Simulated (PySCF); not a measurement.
C5H13FN2Si2

```tsv
atom	x (Å)	y (Å)	z (Å)
C	-3.1108	0.7923	-0.0583
N	-1.9693	-0.0182	-0.4161
C	-1.7400	-1.2020	0.4078
C	-0.2213	-1.4452	0.3795
C	0.3201	-0.1215	-0.1053
N	1.6750	0.1929	-0.1287
Si	2.0935	1.8915	-0.0569
Si	2.8017	-1.1041	-0.4187
C	-0.7186	0.6090	-0.5101
F	-0.6864	1.8414	-1.0608
H	-3.1393	1.6644	-0.7081
H	-3.0803	1.1275	0.9886
H	-4.0160	0.2059	-0.2142
H	-2.3084	-2.0423	0.0029
H	-2.0825	-1.0181	1.4370
H	0.1750	-1.7119	1.3598
H	0.0416	-2.2436	-0.3186
H	3.4743	1.9181	0.4174
H	1.9828	2.5285	-1.3681
H	1.1941	2.4953	0.9244
H	4.1184	-0.4876	-0.4976
H	2.4547	-1.7860	-1.6700
H	2.7370	-2.0595	0.6933
```

Geometry: GFN2-xTB.

All numbers below come from PySCF, PBE0/pcSseg-1, SCF density, gas phase, non-relativistic.

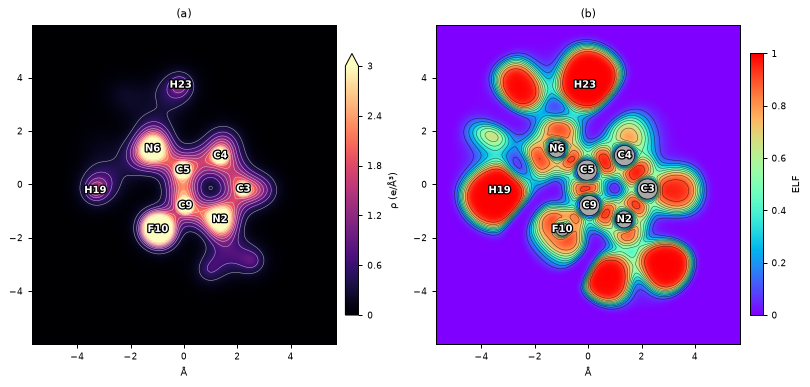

Figure 1. (a) electron density; (b) electron localisation function on the plane of atoms C5, C9 and F10. Grey discs cover the atomic cores in the ELF map.

> Interpret the plot.

- The section cuts through N, C, F and H sites.
- C–C (1.33 Å): the density is about 2.3 e/Å³ at the midpoint; the ELF peaks at about 0.90 between the atoms (a short, multiple covalent bond).
- C–F (1.35 Å): ρ at the midpoint is about 2.2 e/Å³, with its minimum of 1.7 e/Å³ about 0.5 Å from C; the ELF peaks at about 0.85 between the atoms (a shared but strongly polarised pair).
- C–N (1.39 Å): the density is about 2.1 e/Å³ at the midpoint; the ELF peaks at about 0.90 between the atoms; localised, covalent bonding.
- C–N (1.46 Å): ρ at the midpoint is about 1.9 e/Å³; the ELF peaks at about 0.95 between the atoms: a covalent bond.
- C–C (1.51 Å): ρ is about 1.7 e/Å³ halfway; the ELF peaks at about 0.95 between the atoms, as expected for a shared electron pair.
- The ELF also peaks beside F10, away from the bonds: lone-pair regions.

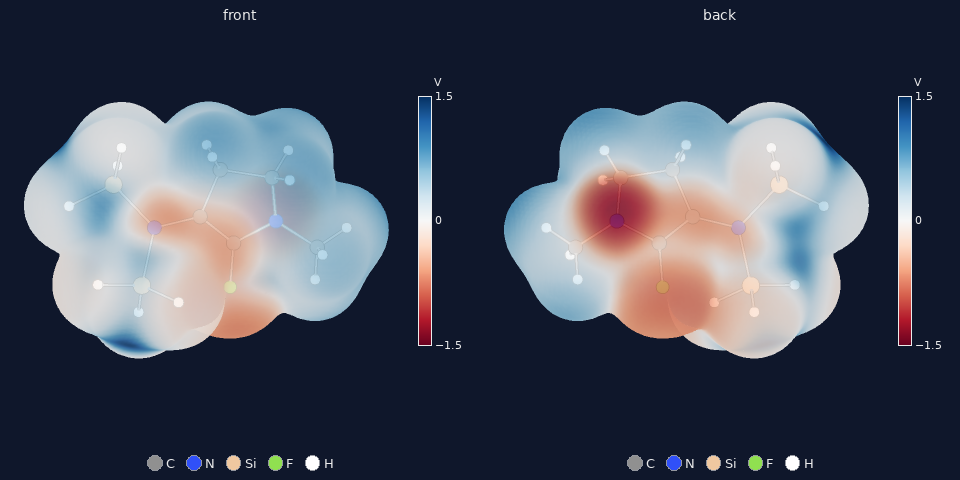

Figure 2. The molecular electrostatic potential painted on the density surface at 0.002 e/bohr³, seen from the front and from behind; red is negative and blue positive.

> Where is the surface potential most negative and most positive?

The most negative region (about −1.2 V) lies over N2, the most positive (about +1.3 V) over Si7 and Si8. N2 is a likely acceptor of a hydrogen bond.

The PBE0/pcSseg-1 NMR shielding run behind this (23 atoms in its input) took 64 s of wall time on one thread of Arm Neoverse V2, with a peak memory of 1.2 GiB. The host was shared with other jobs, which can slow a run.
